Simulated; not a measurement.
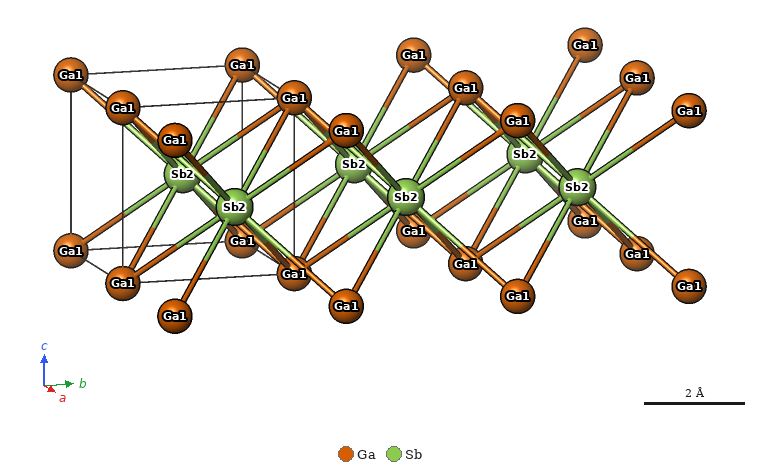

Figure 1. The structure as given in the input (ball-and-stick view of the cell of the calculation, repeated 2 × 3 × 1, seen slightly off an axis; atoms are numbered from 1 in the order of the input). Near neighbours in the crystal (not all of them lie inside the picture): Ga has 8 Sb at 3.10 Å; Sb has 8 Ga at 3.10 Å.

# Wannier-function calculation, with input and output: GaSb

The run: Wannier-function calculation of GaSb (Pm-3m, 2 atoms in the cell). Method and program: maximally localised Wannier functions of r2SCAN bands, plane waves, PAW, no spin polarisation.

The structure was built on a prototype by a generator. The geometry comes from this level: r2SCAN. It belongs to a series of runs on one base structure; here: all s p, disentangled. Figures and captions count atoms from 1; the log counts them from 0 in places.

Input
```yaml
crystal:
  lattice:
    - [3.5818184809, 0.0, 0.0]
    - [0.0, 3.5818184809, 0.0]
    - [0.0, 0.0, 3.5818184809]
  atoms:
    - { symbol: Ga, position: [0.0, 0.0, 0.0] }
    - { symbol: Sb, position: [0.5, 0.5, 0.5] }
kpoints:
  mp_grid: { grid: [6, 6, 6] }
  band_path:
    path:
      - [[0.0, 0.0, 0.0], [1.076688462136e-50, 0.5, 1.011909958075e-68], [0.5, 0.5, 5.37696132475e-35], [0.0, 0.0, 0.0], [0.5, 0.5, 0.5], [1.076688462136e-50, 0.5, 1.011909958075e-68]]
      - [[0.5, 0.5, 0.5], [0.5, 0.5, 5.37696132475e-35]]
    npoints: 10
hamiltonian:
  xc: r2scan
scf:
  occupations: { method: fermi_dirac, width: 0.02 }
  n_extra_bands: 8
output:
  forces: false
  stress: false
  eigenvalues: true
  wannier:
    kmesh: [6, 6, 6]
    projections:
      - { species: Sb, l: s, shell: 5 }
      - { species: Sb, l: p, shell: 5 }
      - { species: Ga, l: s, shell: 4 }
      - { species: Ga, l: p, shell: 4 }
    minimise: true
    write_hr: true
    conv_tol: 1.0e-08
    max_iter: 3000
    disentanglement: { window: [-13.56, 28.44], frozen_window: [4.44, 13.94] }
  write_density: true
  write_potential: true
  elf: true
  volumetric_format: npy
```

File wannier.win
```
! dft wannier90 interface
! projections by site (counted from 0) and shell: 1 5S, 1 5P, 0 4S, 0 4P
! states of the run's bands (counted from 1): 1-5, 11-28
num_bands = 23
num_wann  = 8
num_iter  = 2000
conv_tol = 1e-8
conv_window = 5
dis_win_min = -13.56
dis_win_max = 28.44
dis_froz_min = 4.44
dis_froz_max = 13.94
dis_num_iter = 10000
guiding_centres = true
write_hr = true

begin unit_cell_cart
Ang
             3.5818184809                      0.0                      0.0
                      0.0             3.5818184809                      0.0
                      0.0                      0.0             3.5818184809
end unit_cell_cart

begin atoms_frac
Ga                       0.0                      0.0                      0.0
Sb                       0.5                      0.5                      0.5
end atoms_frac

mp_grid = 6 6 6
```

Hardware: 4 threads of Arm Neoverse V1, 24 GiB of memory available, shared host.

Launched with:
```bash
dft run input.yaml --threads 4 --pin off --max-ram 3686MiB --backend cpu --events-out ev --progress --plain --runs-dir out
```

Log
```
scf.n_extra_bands = 8 over 14 filled bands (N_el = 28.0): the run solves 22 bands
Engine: dft, aarch64-unknown-linux-gnu
Pseudopotentials: kind: paw
Pseudopotential: Ga, paw, valence charge 13, recommended cutoff 500 eV (meta_gga), Ga.paw
Pseudopotential: Sb, paw, valence charge 15, recommended cutoff 500 eV (meta_gga), Sb.paw
Functional definition: r2SCAN
  parameter k0 = 0.174
  parameter k1 = 0.065
  parameter a1 = 4.9479
  exchange = r2scan_x(k0 = k0, k1 = k1, a1 = a1)
  correlation = r2scan_c
Crystal: 2 atoms, lattice volume = 45.953 Å³
Basis set: ecut = 500 eV, 1189 PW (Γ), exchange–correlation on 108×108×108 points (64 copies of the dense FFT grid, shifted against one another)
Bands: 22, of which v1, the nominal top of the filled ones, is band 14 counted from 1 (13 counted from 0)
Symmetry: 48 space group operations
Space group: Pm-3m (ITA 221), of the structure as read, at distance tolerance 3.6e-5 Å
k-points: 20 of 216
Non-local potential: Ga, projectors of the file, l = 0: 2, l = 1: 2, l = 2: 3, l = 3: 1
Non-local potential: Sb, projectors of the file, l = 0: 2, l = 1: 2, l = 2: 2, l = 3: 2
PAW form: soft (Blöchl's): semilocal exchange-correlation on the pseudo side does not see the compensation charge
PAW frozen core: Ga, regenerated for the run's functional (the file was generated under x = pbe(κ = 0.804, μ = 0.2195149727645171), c = pbe(β = 0.06672455060314922))
PAW frozen core: Sb, regenerated for the run's functional (the file was generated under x = pbe(κ = 0.804, μ = 0.2195149727645171), c = pbe(β = 0.06672455060314922))
PAW one-centre angular grid: Ga, 590 points (default); XC on 160 Gauss nodes
PAW one-centre angular grid: Sb, 590 points (default); XC on 160 Gauss nodes
Initial density: superposition of atomic densities (neutral atoms: chi_scale 0, normalization atom), corrected by the library's trained network
Initial wavefunctions: pseudopotential atomic-orbital guess
Functional: x = r2scan, c = r2scan; τ floored in thin density (d = 2e-4 eV/Å³)
SCF iter   1: F=—  HF=-10288.837740 eV  |F-HF|=—  |Δ(HF+E_count)|=         —  Δρ=7.65e-3  dr2=8.98e-3  dr2_τ=4.79e-4  ethr=1.77e-3  ⟨swp⟩=6.8  Hψ=2368  notcnv=0
preconditioner: auto → Kerker (q_TF=auto, 2.512 Å⁻¹)  [metal: Δε(μ)=0.033 eV  Ē_g=18.671 eV  σ=0.020 eV  W_gap=0.38  n_scr=18 (ndim 8)  ℏωp=23.2 eV  f_vac=0.000  D(μ)=2.36/eV (n_scr^D=26)]
SCF iter   2: F=—  HF=-10288.855680 eV  |F-HF|=—  |Δ(HF+E_count)|=   1.79e-2  Δρ=3.25e-3  dr2=4.20e-3  dr2_τ=4.32e-5  ethr=3.21e-5  ⟨swp⟩=2.5  Hψ=910  notcnv=0  defer=52
SCF iter   3: F=—  HF=-10288.856352 eV  |F-HF|=—  |Δ(HF+E_count)|=   6.73e-4  Δρ=2.21e-3  dr2=1.88e-3  dr2_τ=1.53e-5  ethr=1.50e-5  ⟨swp⟩=2.9  Hψ=655  notcnv=0  defer=52
SCF iter   4: F=—  HF=-10288.856992 eV  |F-HF|=—  |Δ(HF+E_count)|=   6.40e-4  Δρ=4.87e-4  dr2=8.15e-5  dr2_τ=2.79e-6  ethr=6.70e-6  ⟨swp⟩=2.0  Hψ=576  notcnv=0  defer=52
SCF iter   5: F=—  HF=-10288.857027 eV  |F-HF|=—  |Δ(HF+E_count)|=   3.54e-5  Δρ=2.00e-4  dr2=3.28e-5  dr2_τ=3.75e-7  ethr=2.91e-7  ⟨swp⟩=2.0  Hψ=567  notcnv=0  defer=52
SCF iter   6: F=—  HF=-10288.857048 eV  |F-HF|=—  |Δ(HF+E_count)|=   2.03e-5  Δρ=5.14e-5  dr2=1.89e-6  dr2_τ=2.36e-8  ethr=1.17e-7  ⟨swp⟩=2.0  Hψ=472  notcnv=0  defer=52
SCF iter   7: F=-10288.857049 eV  HF=-10288.857049 eV  |F-HF|=1.08e-8  |Δ(HF+E_count)|=   1.70e-6  Δρ=8.70e-6  dr2=3.97e-8  dr2_τ=3.59e-10  ethr=3.57e-10  ⟨swp⟩=7.1  Hψ=2041  notcnv=0
SCF 1 converged in 7 iterations: F = -10288.857049 eV  dr2 = 3.97e-8
  greatest PAW one-centre occupation: 0.994 electrons in one spin orbital (limit 2), on the Ga atom at site 0 (counted from 0), in its partial waves of l = 2
NSCF: frozen V_eff on 62 k-points
NSCF: frozen V_eff on 23 k-points
the Wannier pass solved 23 of the 216 points of its mesh, and has the states at the others by symmetry: states obtained by the crystal's operations at points that were solved too leave a residual of 3.46e-13 eV (read by the count's bands and the next), within 4.76e-6 eV
NSCF: frozen V_eff on 23 k-points
the Wannier pass solved 23 of the 216 points of its mesh, and has the states at the others by symmetry: states obtained by the crystal's operations at points that were solved too leave a residual of 3.79e-13 eV (read by the count's bands and the next), within 4.76e-6 eV
NSCF: frozen V_eff on 23 k-points
the Wannier pass solved 23 of the 216 points of its mesh, and has the states at the others by symmetry: states obtained by the crystal's operations at points that were solved too leave a residual of 5.18e-13 eV (read by the count's bands and the next), within 4.76e-6 eV
SCF converged after 7 iterations
Free energy (F): -10288.857049 eV
Harris-Foulkes:  -10288.857049 eV  (|F-HF|=1.08e-8)
Internal energy: -10288.853663 eV  (E = F + TS)
E sigma→0 (E₀):  -10288.855356 eV
Entropy (-TS):   -0.003387 eV (-1.693 meV/atom)
Fermi energy:    10.677770 eV
--- Per-component energies (eV) ---
  E_band       = -195.158668
  E_kinetic    = 319.843225
  E_local      = -3231.037317  (includes V_loc(G=0)·N_el)
  E_nonlocal   = 786.217243
  E_hartree    = 1502.545375
  E_xc         = -189.633708
  E_vxc        = -162.550042  (∫ρ·V_xc dr)
  E_paw        = -6600.887606  (= ΣΔE_a)
  E_vpaw       = -923.096538  (= ΣTr[D̂ρ^β])
  E_aug_tail   = -0.000045  (compensation charges beyond the density's cutoff)
  E_vtau       = 10.383573  (kinetic-family band-sum trace: ∫τ·v_τ [+ j·A + Jᵃ·Aᵃ] dr)
  E_ewald      = -2875.753797
  E_core_change = -0.147033  (= ΣΔE_core)
  E_smearing   = -0.003387  (= −TS)
  E_closure    = 0.000000  (closes the sum)
  Σ components = -10288.857049   (vs F -10288.857049, Δ=0.00e0)
--- Band table (eV; the first three rows and the last of 20) ---
  k-point 0: bands = ["-19.3009", "-19.3009", "-19.2632", "-19.2632", "-19.2632", "-4.7088", "-4.7088", "-4.6579", "-4.6579", "-4.6579", "-2.1443", "8.8230", "10.0208", "10.0208", "10.0208", "15.1518", "15.1518", "19.9765", "19.9765", "19.9765", "24.8840", "24.8840"]
  k-point 1: bands = ["-19.3005", "-19.2907", "-19.2661", "-19.2661", "-19.2629", "-4.7078", "-4.6964", "-4.6647", "-4.6647", "-4.6577", "-1.8154", "6.6426", "10.3857", "10.3857", "10.9118", "15.4469", "17.3428", "18.4665", "18.5775", "18.5775", "22.8182", "24.1622"]
  k-point 2: bands = ["-19.2997", "-19.2719", "-19.2719", "-19.2704", "-19.2623", "-4.7060", "-4.6784", "-4.6784", "-4.6724", "-4.6575", "-0.8779", "3.9009", "11.4153", "11.4153", "11.9953", "15.8496", "16.0970", "16.0970", "16.3265", "20.0917", "21.9224", "24.9964"]
  k-point 19: bands = ["-19.2871", "-19.2871", "-19.2871", "-19.2373", "-19.2373", "-4.7197", "-4.7197", "-4.7197", "-4.6207", "-4.6207", "3.2946", "7.2747", "8.0863", "8.0863", "8.0863", "10.0226", "10.0226", "10.0226", "30.8137", "30.8137", "30.8137", "31.2521"]
Wannier search: line search 1 of at most 3000: gauge-dependent spread (as the search counts it) 6.2998291 Å², largest recent change 2.1e0 Å² and fall left 4.0e-3 Å² against conv_tol 1.0e-8 Å², 0 stops escaped
WARN: [file] by an estimate from the overlaps, the levels of the selected subspace lie 0.022 eV from the frozen bands on average, midway between mesh points. Up to 0.02 eV counts as a good interpolation. More projections, another frozen window or a finer output.wannier.kmesh can bring them closer
```

File rho_z.tsv
```
# z_ang	rho[e/angstrom^3]
# format = dft-planar-average/11
# lattice	3.581818481	0.000000000	0.000000000
# lattice	0.000000000	3.581818481	0.000000000
# lattice	0.000000000	0.000000000	3.581818481
# sites	2
# site	31	0.000000000	0.000000000	0.000000000
# site	51	1.790909240	1.790909240	1.790909240
0.000000	1.407098e0
0.132660	1.204833e0
0.265320	7.921271e-1
0.397980	4.655226e-1
0.530640	3.045043e-1
0.663300	2.453592e-1
0.795960	2.311715e-1
0.928620	2.423666e-1
1.061280	2.804779e-1
1.193939	3.617080e-1
1.326599	5.112101e-1
1.459259	7.362063e-1
1.591919	9.874229e-1
1.724579	1.159397e0
1.857239	1.159397e0
1.989899	9.874229e-1
2.122559	7.362063e-1
2.255219	5.112101e-1
2.387879	3.617080e-1
2.520539	2.804779e-1
2.653199	2.423666e-1
2.785859	2.311715e-1
2.918519	2.453592e-1
3.051179	3.045043e-1
3.183839	4.655226e-1
3.316499	7.921271e-1
3.449159	1.204833e0
```

File v_z.tsv
```
# z_ang	v_es[eV]	v_tot[eV]
# format = dft-planar-average/11
# xc	r2scan
# density_cutoff_ev	2000
# datasets	Ga=:simpson_from_first_knot:soft:shift=0	Sb=:simpson_from_first_knot:soft:shift=0
# lattice	3.581818481	0.000000000	0.000000000
# lattice	0.000000000	3.581818481	0.000000000
# lattice	0.000000000	0.000000000	3.581818481
# sites	2
# site	31	0.000000000	0.000000000	0.000000000
# site	51	1.790909240	1.790909240	1.790909240
0.000000	6.626029e0	-3.902163e0
0.132660	6.688600e0	-3.514552e0
0.265320	6.870326e0	-3.412555e0
0.397980	7.152227e0	-3.256222e0
0.530640	7.499093e0	-2.896102e0
0.663300	7.818604e0	-2.666427e0
0.795960	7.905132e0	-2.640869e0
0.928620	7.571813e0	-3.135356e0
1.061280	6.837431e0	-4.089168e0
1.193939	5.978149e0	-5.211132e0
1.326599	5.221167e0	-6.208857e0
1.459259	4.639485e0	-7.057669e0
1.591919	4.254298e0	-7.545044e0
1.724579	4.063947e0	-7.985869e0
1.857239	4.063947e0	-7.985869e0
1.989899	4.254298e0	-7.545044e0
2.122559	4.639485e0	-7.057669e0
2.255219	5.221167e0	-6.208857e0
2.387879	5.978149e0	-5.211132e0
2.520539	6.837431e0	-4.089168e0
2.653199	7.571813e0	-3.135356e0
2.785859	7.905132e0	-2.640869e0
2.918519	7.818604e0	-2.666427e0
3.051179	7.499093e0	-2.896102e0
3.183839	7.152227e0	-3.256222e0
3.316499	6.870326e0	-3.412555e0
3.449159	6.688600e0	-3.514552e0
```

File wannier.spreads.toml
```
omega_i_ang2 = 13.151670962382752
omega_d_ang2 = 0.007550399143674611
omega_od_ang2 = 3.4288548012034115
omega_total_ang2 = 16.588076162729838
least_projectability = 0.8924874192213148
b_vectors_match_mmn = true
n_iter = 52
converged = true
rejected_fitted_steps = 0
dis_converged = true
dis_n_iter = 81
dis_n_moved = 0
dis_level_miss = 0.022293358229069964

[[wannier]]
r = [2.1635424912271777, 1.4359606527983446, 1.435737167734659]
spread = 1.9842075112456445

[[wannier]]
r = [1.1935048921146112, 1.6672522661234515, 1.667349491570055]
spread = 1.9974158669964774

[[wannier]]
r = [1.8979652456976315, 1.6783467766728764, 2.3935754817146133]
spread = 2.0028748774006804

[[wannier]]
r = [1.8977908564175516, 2.3936398624761877, 1.6785274748549335]
spread = 2.0028857083931566

[[wannier]]
r = [-0.38617546403967384, -0.36746907561914727, -0.36752874365785737]
spread = 2.137832748475331

[[wannier]]
r = [0.6189176497188953, -0.12874173152187696, -0.12879490951331726]
spread = 2.150627194613295

[[wannier]]
r = [-0.11103530046485395, -0.11697979018797079, 0.6246297557727716]
spread = 2.1561122064413665

[[wannier]]
r = [-0.11106592227411367, 0.6246475617597529, -0.11685167213325039]
spread = 2.156120049163995

[[curvature_check]]
after_line_search = 11
omega_tilde_before_ang2 = 6.27756766656736
krylov_steps = 38
lowest_ritz_value_ang2 = -3.9547625714284442
residual_ang2 = 4.9515656990440555e-9
settled = true
first_negative_step = 3
curvature_along_ang2 = -3.8311092054286022
angle_rad = 1.170038433297176
omega_tilde_after_ang2 = 3.6549423850120903
outcome = "escaped"

[[curvature_check]]
after_line_search = 52
omega_tilde_before_ang2 = 3.436405200347086
krylov_steps = 45
lowest_ritz_value_ang2 = 0.012208033032717242
residual_ang2 = 1.3123477795011222e-10
settled = true
outcome = "no-negative-curvature"
```

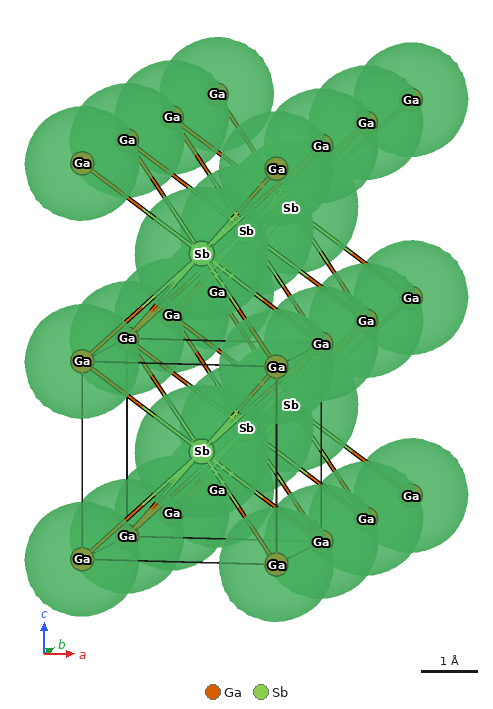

Figure 2. Isosurface of the valence charge density (pseudo) at 0.3 e/Å³ (green), seen slightly off an axis. Sticks mark near contacts. The outline is the cell set on symmetry axes. At this value the density breaks into separate islands; it holds about 80 % of the electrons treated as valence (semicore included). It is pinched off along the Ga–Sb (3.10 Å) contacts. On the grid the lowest density along these lines, outside the cores, is 0.18 e/Å³ (Ga–Sb, 3.10 Å). Core electrons are frozen (PAW), so the fields are smoothed inside the atomic spheres.

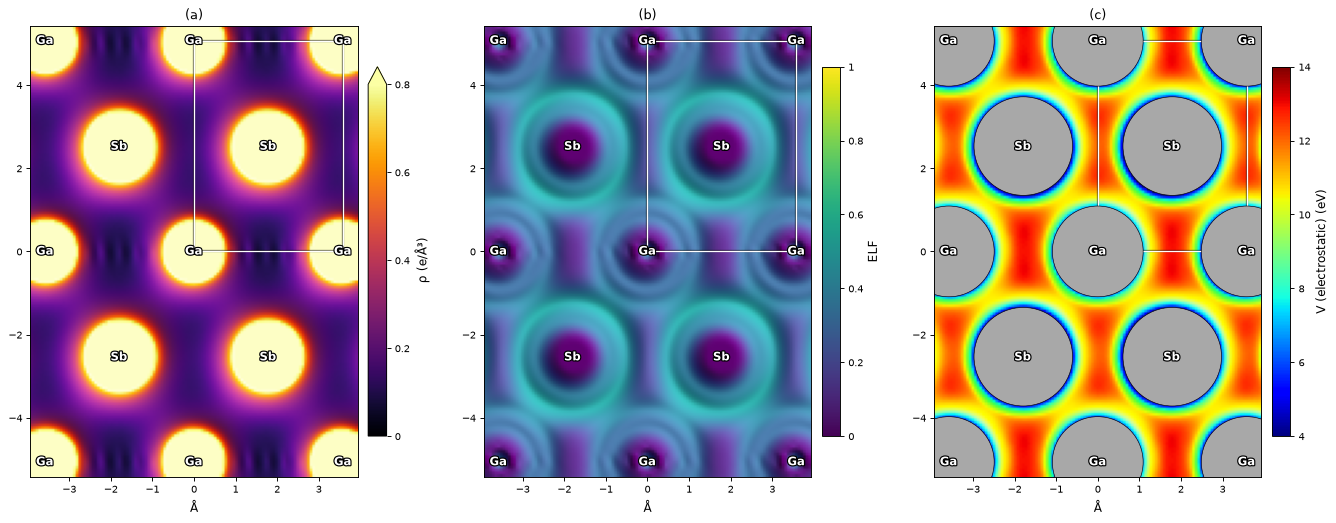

Figure 3. (a) valence pseudo-density; (b) ELF; (c) electrostatic potential (local pseudopotential plus Hartree) felt by an electron on the (101̄) plane of the conventional cell. Grey discs, where drawn, cover atomic cores. The plane passes through Ga and Sb nuclei. Ga–Sb (3.10 Å): ρ at the midpoint is about 0.19 e/Å³; the ELF is about 0.45 at the midpoint. Away from the nuclei the density in this plane falls to 0.06 e/Å³ at its lowest. The strong features right at Ga lie inside the PAW spheres (semicore, d or f shells) and say nothing about bonding. Outside the cores the potential energy rises away from the atoms and is highest about 1.8 Å from the nearest atoms; outside the discs it spans about 9 eV, and its zero is arbitrary.

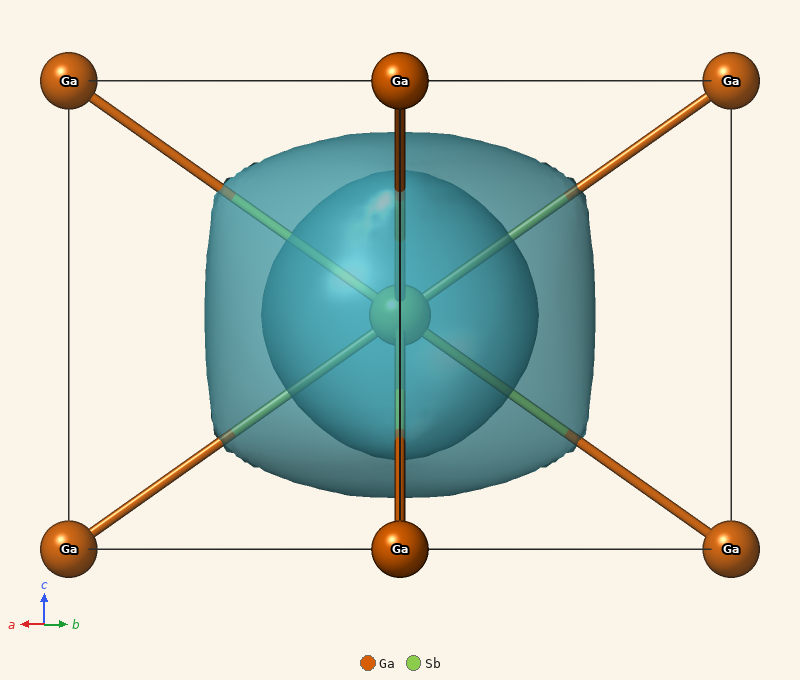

Figure 4. Isosurface of the electron localisation function at 0.4 (cyan), seen along [110]. Only the valence region is drawn (cores and ρ < 0.01 e/Å³ removed). Sticks mark near contacts. The outline is the cell set on symmetry axes. Profiles from the grid: Ga–Sb (3.10 Å): the ELF is about 0.45 at the midpoint.

Key numbers

- outcome: converged
- space group (tolerance 0.01 Å): Pm-3m (221)
- electrons treated: 28
- free energy: −10288.8570 eV
- total spread of the Wannier functions: 16.588 Å²
- Fermi energy: 10.678 eV
- band gap: none (metallic)
- wall time: 7.7 s (CPU time 26 s)
- peak memory: 0.55 GiB
